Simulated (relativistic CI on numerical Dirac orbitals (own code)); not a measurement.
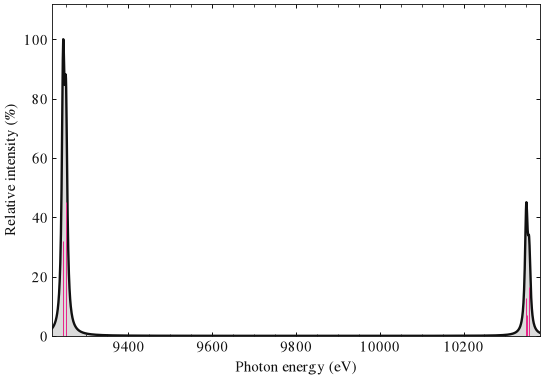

Computed core-level spectrum (absorption) of an ion of charge +3 in a field of D3d symmetry with 10Dq = 55,250, Dσ = −1,190, Dτ = −160 cm⁻¹. Sticks are the strongest transitions, on a scale of their own. Multiplet model: relativistic Dirac–Coulomb–Breit theory, one configuration a step, Slater integrals scaled by 1, 10 K, Voigt broadening (Lorentzian 7.5 eV, Gaussian 1 eV full widths), computed with a radial Dirac CI code.

> Which element and which edge or line is it?

L₂,₃ X-ray absorption of Lu³⁺, initial configuration [Xe] 4f¹⁴. The main maxima lie at 9244.7 eV (100), 9250.3 eV (88) and 10350.1 eV (45), heights in % of the largest; the centroid is at 9575.4 eV. The lower edge holds 0.70 of the intensity (branching ratio, edges parted at 9800 eV), and the core spin-orbit splitting of the orbitals is 1130 eV. The ground state has S = 0.00.

Limits of the model: free-ion energies, so absolute edge positions are off by a few eV from solids.
